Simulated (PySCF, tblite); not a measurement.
# C5H8BF4P: geometry, infrared bands and NMR shifts

Wanted: the infrared bands and NMR shifts of C5H8BF4P (`[BH3-][P@+]1(C(F)(F)F)CCC=C1F`), by calculation.

The runs use tblite 0.8.0 and PySCF 2.14.0, with density-fitted response routines of our own; the level of theory stands in each step. All values are computed, except where a source is named. Atoms count from 0, in the outputs and in this text.

## 1. The molecule as given

19 atoms, charge 0, multiplicity 1; geometry from: force field or distance geometry start.

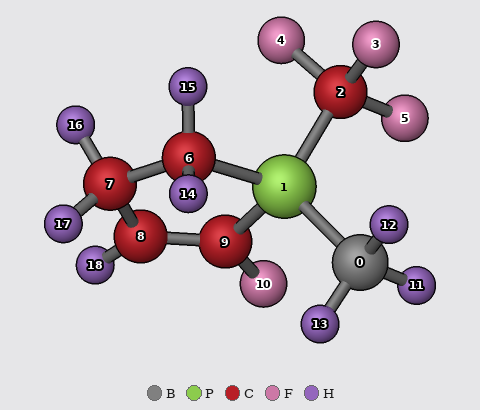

As it starts; boron grey, phosphorus green, carbon red, fluorine pink, hydrogen purple, atoms numbered; sticks join atoms by distance.

## 2. Relaxing the molecule with GFN2-xTB

Job settings and geometry (Å):

```
{"job": {"kind": "relax", "xc": "GFN2-xTB", "basis": "xTB"}, "charge": 0, "multiplicity": 1}
B      1.958100    -1.184200     0.126400
P      0.547900     0.087700    -0.081200
C      1.169700     1.774500    -0.300000
F      1.901500     2.164500     0.790400
F      0.088100     2.636300    -0.445700
F      1.949400     1.832800    -1.435400
C     -0.680600    -0.025700     1.244200
C     -2.035400    -0.254700     0.565500
C     -1.814100    -0.529800    -0.903500
C     -0.581500    -0.378500    -1.338100
F     -0.221200    -0.539700    -2.643900
H      2.652000    -1.148400    -0.829200
H      2.579300    -0.918400     1.110300
H      1.488200    -2.272800     0.234800
H     -0.439800    -0.878400     1.911300
H     -0.692500     0.907500     1.859100
H     -2.677600     0.647700     0.671700
H     -2.566500    -1.129400     1.022200
H     -2.634900    -0.781700    -1.566600
```

Run with:

```sh
$ OMP_NUM_THREADS=1 python probes_run.py task.json out
```

One launch serves the whole session: the jobs run in the order shown.

The log of the run:

```text
step      E/eV     max force
  0   -1018.44007    4.175
  1   -1018.82303    1.838
  2   -1018.95683    1.221
  3   -1019.02511    0.825
  4   -1019.06770    0.269
  5   -1019.07616    0.217
  6   -1019.08482    0.196
  7   -1019.08996    0.182
  8   -1019.09508    0.202
  9   -1019.10017    0.192
 10   -1019.10665    0.254
 11   -1019.11299    0.225
 12   -1019.11765    0.135
 13   -1019.12059    0.139
 14   -1019.12325    0.152
 15   -1019.12690    0.205
 16   -1019.13194    0.225
 17   -1019.13756    0.166
 18   -1019.14234    0.156
 19   -1019.14616    0.129
 20   -1019.14940    0.142
 21   -1019.15232    0.126
 22   -1019.15487    0.118
 23   -1019.15666    0.100
 24   -1019.15786    0.096
 25   -1019.15889    0.076
 26   -1019.15988    0.088
 27   -1019.16074    0.070
 28   -1019.16133    0.050
 29   -1019.16171    0.046
 30   -1019.16203    0.052
 31   -1019.16239    0.056
 32   -1019.16272    0.036
 33   -1019.16300    0.036
 34   -1019.16323    0.037
 35   -1019.16348    0.054
 36   -1019.16379    0.052
 37   -1019.16409    0.045
 38   -1019.16433    0.048
 39   -1019.16452    0.046
 40   -1019.16473    0.040
 41   -1019.16498    0.037
 42   -1019.16521    0.041
 43   -1019.16539    0.037
 44   -1019.16553    0.033
 45   -1019.16571    0.035
 46   -1019.16597    0.041
 47   -1019.16628    0.055
 48   -1019.16659    0.051
 49   -1019.16691    0.049
 50   -1019.16732    0.055
 51   -1019.16790    0.077
 52   -1019.16876    0.111
 53   -1019.16989    0.118
 54   -1019.17118    0.088
 55   -1019.17241    0.062
 56   -1019.17339    0.071
 57   -1019.17410    0.073
 58   -1019.17464    0.055
 59   -1019.17510    0.052
 60   -1019.17547    0.058
 61   -1019.17569    0.078
 62   -1019.17605    0.052
 63   -1019.17643    0.042
 64   -1019.17683    0.054
 65   -1019.17750    0.089
 66   -1019.17836    0.094
 67   -1019.17942    0.072
 68   -1019.18046    0.073
 69   -1019.18151    0.075
 70   -1019.18249    0.096
 71   -1019.18338    0.087
 72   -1019.18416    0.064
 73   -1019.18481    0.066
 74   -1019.18541    0.079
 75   -1019.18633    0.096
 76   -1019.18693    0.060
 77   -1019.18720    0.025
 78   -1019.18733    0.024
 79   -1019.18743    0.022
 80   -1019.18751    0.022
 81   -1019.18758    0.023
 82   -1019.18763    0.017
 83   -1019.18767    0.015
 84   -1019.18771    0.017
 85   -1019.18775    0.017
 86   -1019.18780    0.017
 87   -1019.18785    0.016
 88   -1019.18788    0.015
 89   -1019.18792    0.020
 90   -1019.18797    0.019
 91   -1019.18805    0.022
 92   -1019.18815    0.023
 93   -1019.18826    0.025
 94   -1019.18840    0.034
 95   -1019.18854    0.031
 96   -1019.18867    0.022
 97   -1019.18876    0.016
 98   -1019.18882    0.015
 99   -1019.18887    0.018
100   -1019.18890    0.015
101   -1019.18892    0.007
```

Along the way: (not every step is listed)

```tsv
step	energy from step 0 (eV)	largest force (eV/Å)
0	0.0000	4.1748
1	-0.3830	1.8378
2	-0.5168	1.2208
3	-0.5850	0.8255
4	-0.6276	0.2690
5	-0.6361	0.2170
6	-0.6448	0.1963
7	-0.6499	0.1822
8	-0.6550	0.2021
16	-0.6919	0.2250
24	-0.7178	0.0963
32	-0.7227	0.0361
40	-0.7247	0.0398
48	-0.7265	0.0511
56	-0.7333	0.0708
64	-0.7368	0.0538
72	-0.7441	0.0641
80	-0.7474	0.0220
88	-0.7478	0.0145
96	-0.7486	0.0220
97	-0.7487	0.0159
98	-0.7487	0.0154
99	-0.7488	0.0177
100	-0.7488	0.0146
101	-0.7489	0.0073
```

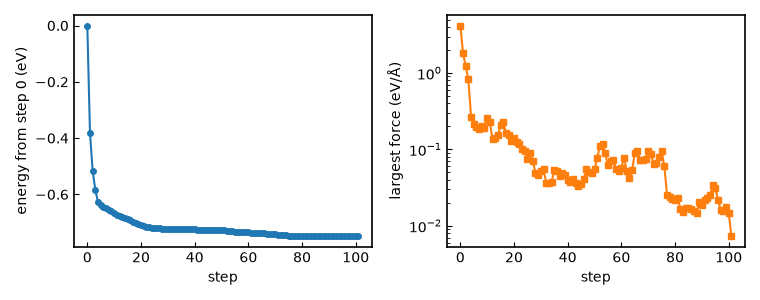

Energy and force, step by step.

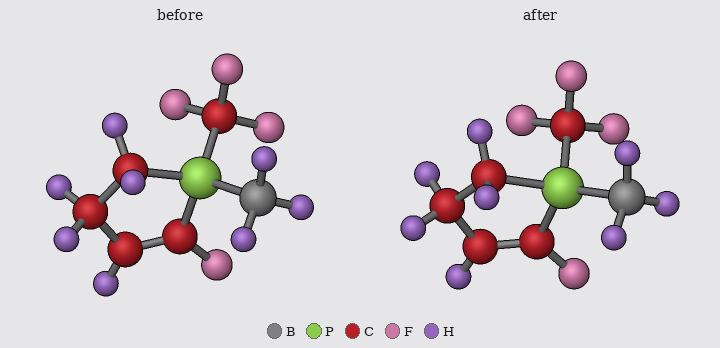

The geometry before (left) and after (right).

Distances of close pairs at the start and the end, largest changes first:

```tsv
bond	before (Å)	after (Å)	change (Å)
P1–C2	1.811	1.902	+0.090
P1–C9	1.753	1.824	+0.071
C2–F5	1.379	1.332	-0.047
C2–F4	1.391	1.345	-0.045
P1–C6	1.811	1.847	+0.036
C2–F3	1.370	1.339	-0.030
C7–H17	1.121	1.091	-0.030
C9–F10	1.364	1.336	-0.028
```

The final coordinates are the input of the step that follows.

## 3. Infrared spectrum with GFN2-xTB

Job settings and geometry (Å):

```
{"job": {"kind": "ir", "xc": "GFN2-xTB", "basis": "xTB"}, "charge": 0, "multiplicity": 1}
B      2.260461    -1.248130     0.153923
P      0.662874    -0.218913    -0.046203
C      0.931919     1.647017    -0.294467
F      1.555844     2.161022     0.773531
F     -0.215924     2.335490    -0.430611
F      1.675340     1.908147    -1.367869
C     -0.670042    -0.154705     1.230992
C     -2.027423    -0.005754     0.517395
C     -1.853344    -0.370024    -0.920967
C     -0.598137    -0.469814    -1.340395
F     -0.227187    -0.776215    -2.586518
H      2.874147    -1.075755    -0.845576
H      2.762123    -0.788696     1.128826
H      1.843999    -2.352628     0.295289
H     -0.619042    -1.105034     1.769044
H     -0.484152     0.640374     1.955647
H     -2.386888     1.025150     0.576661
H     -2.783060    -0.639996     0.983413
H     -2.711313    -0.502285    -1.559577
```

The log of the run:

```text
mode    cm-1     km/mol
  1      29.1      0.33
  2      75.6      0.68
  3      85.7      2.00
  4      94.5      4.36
  5      97.4      2.09
  6     153.1      0.61
  7     170.3      0.44
  8     223.2      0.15
  9     243.4      0.00
 10     249.4      2.49
 11     314.2     11.04
 12     362.4     28.72
 13     407.3     19.64
 14     444.1     13.31
 15     465.3      4.55
 16     481.3      1.65
 17     560.8     43.54
 18     619.7      6.70
 19     659.0      9.97
 20     692.1     25.44
 21     702.2     18.90
 22     740.4     21.20
 23     760.9     22.29
 24     801.5     29.67
 25     812.0     13.74
 26     938.5      9.71
 27     949.6      0.68
 28    1034.6     98.61
 29    1064.7    216.36
 30    1065.9    195.76
 31    1073.4     12.46
 32    1094.6    176.43
 33    1097.9     17.17
 34    1142.5    103.37
 35    1175.2     96.86
 36    1181.5     16.69
 37    1185.0     15.45
 38    1206.0     12.99
 39    1237.2      1.93
 40    1294.8      0.28
 41    1427.1      6.68
 42    1461.1      9.82
 43    1674.3     39.34
 44    2463.1     95.57
 45    2466.8    128.23
 46    2497.1     96.88
 47    2951.9      0.12
 48    2963.4     12.51
 49    2977.1      3.13
 50    2990.4     13.28
 51    3110.2      5.51
```

Which atoms move in the most intense modes:

```tsv
cm⁻¹	km/mol	atoms
1035	98.6	C2 67 %, F4 21 %
1065	216.4	H13 27 %, H11 26 %, H12 26 %, B0 14 %
1066	195.8	C2 64 %, F3 21 %
1095	176.4	C2 57 %, F5 23 %
1142	103.4	H16 18 %, C9 17 %, H15 12 %, C6 11 %
1175	96.9	C9 32 %, H17 18 %, F10 13 %, H16 11 %
2467	128.2	H12 46 %, H13 44 %
2497	96.9	H11 90 %
```

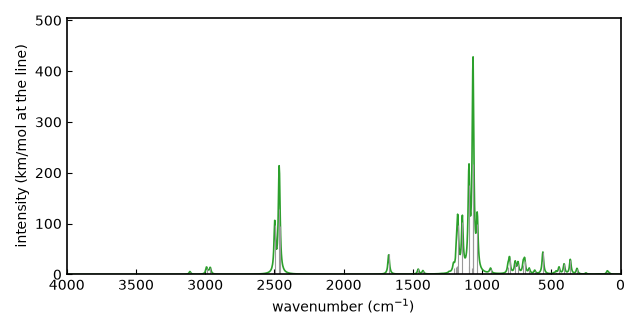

The infrared spectrum from these modes, unscaled. Lines are broadened to a width of 14 cm⁻¹ (Lorentzian).

## 4. Chemical shifts: PBE0/pcSseg-1

The job, as its differences from that of step 3:

```diff
@@ -1,2 +1,2 @@
-{"job": {"kind": "ir", "xc": "GFN2-xTB", "basis": "xTB"}, "charge": 0, "multiplicity": 1}
+{"job": {"kind": "nmr", "xc": "PBE0", "basis": "pcSseg-1"}, "charge": 0, "multiplicity": 1}
 B      2.260461    -1.248130     0.153923
```

Level: GIAO PBE0/pcSseg-1 NMR shielding, non-relativistic, gas phase.

The log of the run:

```text
coarse grid: 17448 points
cycle   1  E = -959.7416279043  dE =  1.794e+00  |g| = 1.039e+00  |ddm| = 3.982e+00
cycle   2  E = -959.4743208976  dE =  2.673e-01  |g| = 1.640e+00  |ddm| = 1.972e+00
cycle   3  E = -959.9504034838  dE = -4.761e-01  |g| = 1.100e-01  |ddm| = 1.260e+00
cycle   4  E = -959.9525062077  dE = -2.103e-03  |g| = 7.017e-02  |ddm| = 1.895e-01
cycle   5  E = -959.9536391242  dE = -1.133e-03  |g| = 2.427e-02  |ddm| = 7.770e-02
cycle   6  E = -959.9537732106  dE = -1.341e-04  |g| = 4.438e-03  |ddm| = 2.413e-02
cycle   7  E = -959.9537776943  dE = -4.484e-06  |g| = 1.394e-03  |ddm| = 5.526e-03
final grid: 168568 points
cycle   8  E = -960.0456781404  dE = -6.868e-05  |g| = 1.033e-02  |ddm| = 3.897e-02
cycle   9  E = -960.0456627334  dE =  1.541e-05  |g| = 1.404e-02  |ddm| = 1.927e-02
cycle  10  E = -960.0457018462  dE = -3.911e-05  |g| = 1.644e-03  |ddm| = 1.151e-02
cycle  11  E = -960.0457023846  dE = -5.385e-07  |g| = 3.928e-04  |ddm| = 1.821e-03
cycle  12  E = -960.0457024076  dE = -2.294e-08  |g| = 1.792e-04  |ddm| = 4.156e-04
cycle  13  E = -960.0457024145  dE = -6.931e-09  |g| = 4.393e-05  |ddm| = 1.834e-04
cycle  14  E = -960.0457024150  dE = -4.572e-10  |g| = 1.187e-05  |ddm| = 5.398e-05
converged SCF energy = -960.0457024150

GIAO shielding tensors (ppm)
atom      isotropic    diamagn.    paramagn.     s11        s22        s33       span
  0 B      152.888     188.281     -35.392    145.601    153.156    159.909     14.308
  1 P      282.170     966.629    -684.459    222.064    255.152    369.293    147.229
  2 C       48.809     249.829    -201.021     41.938     50.046     54.442     12.504
  3 F      253.170     473.901    -220.731    170.582    257.879    331.047    160.465
  4 F      249.152     476.264    -227.112    168.291    237.670    341.493    173.202
  5 F      247.764     472.857    -225.094    171.833    250.463    320.995    149.162
  6 C      160.879     255.157     -94.278    137.263    164.923    180.452     43.189
  7 C      157.293     248.606     -91.313    143.430    157.702    170.747     27.317
  8 C       53.238     258.078    -204.840    -48.039     63.424    144.329    192.367
  9 C       19.607     257.387    -237.780    -65.507     51.381     72.946    138.453
 10 F      300.109     473.839    -173.730    191.786    278.782    429.760    237.974
 11 H       30.417      27.976       2.441     26.599     29.158     35.494      8.894
 12 H       30.616      28.274       2.342     26.844     29.416     35.589      8.746
 13 H       30.914      28.359       2.555     27.092     29.322     36.328      9.237
 14 H       29.319      31.939      -2.620     23.686     28.280     35.990     12.305
 15 H       29.232      31.607      -2.375     25.351     27.623     34.721      9.370
 16 H       28.738      29.775      -1.037     24.979     26.619     34.616      9.637
 17 H       29.017      29.134      -0.117     23.932     26.411     36.708     12.775
 18 H       25.305      29.950      -4.645     23.576     24.400     27.940      4.364
```

Run time: 45 s. Hardware: 1 thread of Arm Neoverse V2, shared host; peak memory 1.1 GiB.

Shifts follow as δ = σ(reference) − σ, with reference shieldings (ppm) from runs at the same level and on the same kind of geometry: 1H TMS 31.72, 13C TMS 186.9, 19F CFCl3 170.9, 31P H3PO4 318.4, 11B BF3·OEt2 100.1. The references are single molecules in the gas phase. Atoms listed in one row are averaged.

```tsv
atoms	environment	σ (ppm)	δ (ppm)	δ scaled to CDCl3
C9	fully substituted alkene carbon	19.6	167.3	161.4
C2	CF3 carbon	48.8	138.1	132.9
C8	alkene CH	53.2	133.7	128.6
C7	allylic sp3 CH2	157.3	29.6	27.0
C6	sp3 CH2 bonded to P	160.9	26.0	23.5
H18	hydrogen on an alkene CH	25.31	6.41	6.15
H16	hydrogen on an allylic sp3 CH2	28.74	2.98	2.91
H17	hydrogen on an allylic sp3 CH2	29.02	2.70	2.65
H15	hydrogen on an sp3 CH2 bonded to P	29.23	2.49	2.45
H14	hydrogen on an sp3 CH2 bonded to P	29.32	2.40	2.37
H11, H12, H13	hydrogen on a boron bonded to P	30.65	1.07	–
B0	boron bonded to P, 3 H	152.9	-52.8	–
P1	phosphorus bonded to 3 C, B, in a 5-membered ring	282.2	36.2	–
F3, F4, F5	fluorine of a CF3 group	250.0	-79.1	–
F10	vinylic fluorine	300.1	-129.2	–
```

The scaled column applies a straight-line fit of computed shieldings to shifts measured in CDCl3, and one for carbons that bear F (root-mean-square error 0.16 ppm for H, 1.9 ppm for C).

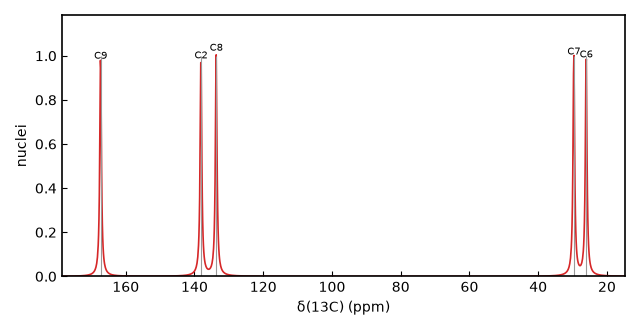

13C lines at the computed shifts, without couplings. Lines are broadened to a width of 0.57 ppm (Lorentzian).

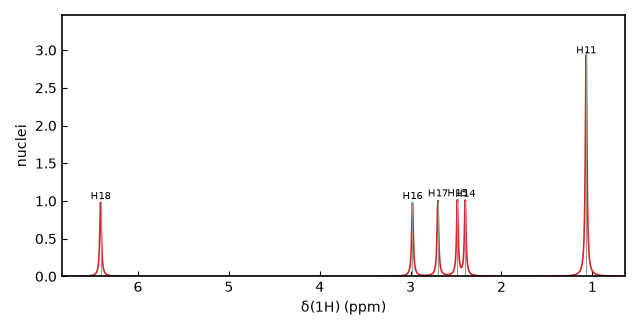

1H lines at the computed shifts, without couplings. Lines are broadened to a width of 0.02 ppm (Lorentzian).

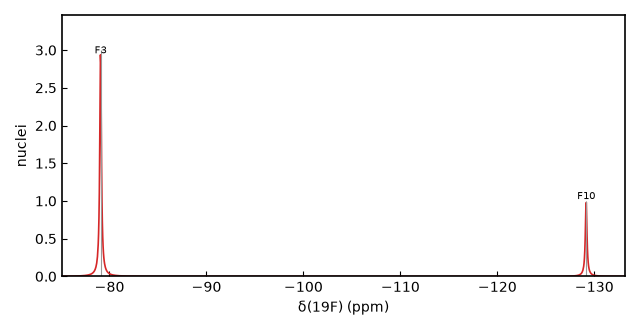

19F lines at the computed shifts, without couplings. Lines are broadened to a width of 0.20 ppm (Lorentzian).

The run also stored atomic charges by several schemes (e):

```tsv
atoms	Mulliken	IAO	Hirshfeld	ESP fit
B0	-0.13	-0.67	-0.15	-0.25
P1	0.24	0.98	0.35	0.38
C2	0.71	0.62	0.22	0.42
F3, F4, F5	-0.26	-0.27	-0.08	-0.15
C6	-0.42	-0.46	-0.10	-0.27
C7	-0.15	-0.26	-0.06	-0.03
C8	-0.14	-0.17	-0.05	-0.22
C9	0.12	0.07	0.03	0.11
F10	-0.25	-0.24	-0.07	-0.14
```

Hirshfeld charges:

B0 -0.15; P1 0.35; C2 0.22; F3 -0.08; F4 -0.08; F5 -0.08; C6 -0.10; C7 -0.06; C8 -0.05; C9 0.03; F10 -0.07; H11 -0.07; H12 -0.07; H13 -0.07; H14 0.06; H15 0.05; H16 0.05; H17 0.06; H18 0.07

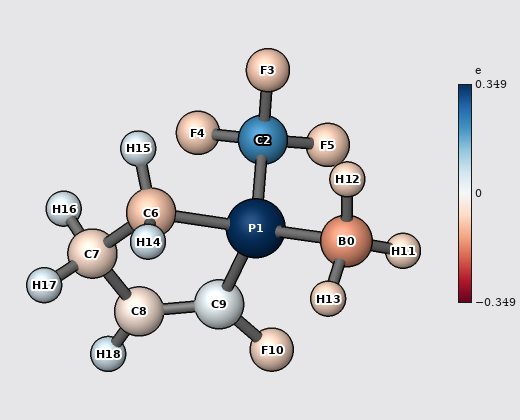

Hirshfeld charges, as colours on the atoms.

Mayer bond orders: B0–P1 0.82, P1–C2 0.81, C2–F3 0.99, C2–F4 0.97, C2–F5 1.01, P1–C6 0.96, C6–C7 1.00, C7–C8 1.03, C8–C9 1.79, C9–F10 0.95, C9–P1 0.91.

Ring of atoms P1, C6, C7, C8, C9: NICS(0) -5.2, NICS(1) -3.4, NICS(1)zz -3.9 ppm.

## 5. Results

```
                                   quantity                                   value
  strongest single infrared mode (GFN2-xTB)                   1065 cm⁻¹, 216 km/mol
               zero-point energy (GFN2-xTB)                           77.2 kcal/mol
     13C shifts against TMS (PBE0/pcSseg-1)     167.3, 138.1, 133.7, 29.6, 26.0 ppm
      1H shifts against TMS (PBE0/pcSseg-1)  6.41, 2.98, 2.70, 2.49, 2.40, 1.07 ppm
11B shifts against BF3·OEt2 (PBE0/pcSseg-1)                               -52.8 ppm
   31P shifts against H3PO4 (PBE0/pcSseg-1)                                36.2 ppm
   19F shifts against CFCl3 (PBE0/pcSseg-1)                       -79.1, -129.2 ppm
```

**Reading.** Relaxing lowered the energy by 0.749 eV in 101 steps; the bonded pair that moved most is P1–C2, from 1.811 to 1.902 Å. No mode is imaginary among the 51: a minimum at this level. Unscaled tight-binding wavenumbers are off by several per cent, some by more. Its intensities can rank the bands wrongly. H18 (hydrogen on an alkene CH) lies farthest downfield among hydrogen, at 6.41 ppm; olefinic region. At PBE0/pcSseg-1: Shielding is most anisotropic at F10 (span 238 ppm, paramagnetic term -174 ppm).
